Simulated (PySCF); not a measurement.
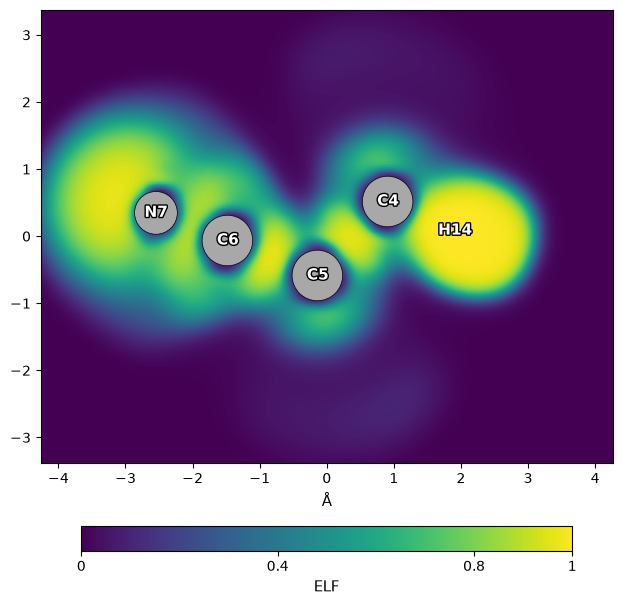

Figure 1: C4H7NS2Si. ELF on the plane of atoms C4, C5 and C6. Grey discs cover the atomic cores.

Geometry: GFN2-xTB.

Computed with PBE0/pcSseg-1, SCF density, gas phase, non-relativistic (PySCF).

```json
{"atom": "C", "x (Å)": "-2.7452", "y (Å)": "-0.1658", "z (Å)": "0.2599"}
{"atom": "Si", "x (Å)": "-0.9523", "y (Å)": "0.0261", "z (Å)": "0.8192"}
{"atom": "S", "x (Å)": "0.0545", "y (Å)": "1.6960", "z (Å)": "-0.1025"}
{"atom": "C", "x (Å)": "1.2785", "y (Å)": "0.7193", "z (Å)": "-1.0471"}
{"atom": "C", "x (Å)": "1.6976", "y (Å)": "-0.5463", "z (Å)": "-0.3159"}
{"atom": "C", "x (Å)": "2.3529", "y (Å)": "-0.2632", "z (Å)": "0.9333"}
{"atom": "N", "x (Å)": "2.8310", "y (Å)": "-0.0413", "z (Å)": "1.9474"}
{"atom": "S", "x (Å)": "0.2310", "y (Å)": "-1.6031", "z (Å)": "0.0337"}
{"atom": "H", "x (Å)": "-3.3328", "y (Å)": "0.6811", "z (Å)": "0.5981"}
{"atom": "H", "x (Å)": "-3.1810", "y (Å)": "-1.0659", "z (Å)": "0.6808"}
{"atom": "H", "x (Å)": "-2.8320", "y (Å)": "-0.2240", "z (Å)": "-0.8228"}
{"atom": "H", "x (Å)": "-0.7339", "y (Å)": "0.1067", "z (Å)": "2.2556"}
{"atom": "H", "x (Å)": "2.1357", "y (Å)": "1.3748", "z (Å)": "-1.2046"}
{"atom": "H", "x (Å)": "0.8347", "y (Å)": "0.4641", "z (Å)": "-2.0099"}
{"atom": "H", "x (Å)": "2.3571", "y (Å)": "-1.1505", "z (Å)": "-0.9470"}
```

Read the bonding off the picture.

Atoms in the plane: C, N and H.
C–N (1.14 Å): the ELF peaks at about 0.85 between the atoms: a short, multiple covalent bond.
C–C (1.44 Å): the ELF peaks at about 0.95 between the atoms (a covalent bond).
C–H (1.09 Å): the ELF climbs to about 1 towards the hydrogen, as it does in any bond to H (a covalent bond by its length).
C–C (1.52 Å): the ELF peaks at about 0.95 between the atoms (a covalent bond).
The ELF also peaks beside N7, away from the bonds: lone-pair regions.

Time and hardware: the PBE0/pcSseg-1 NMR shielding run behind this (15 atoms in its input) took 1.8 min on one thread of Intel Xeon at 2.5 GHz, with a peak memory of 0.9 GiB. The host was shared with other jobs.
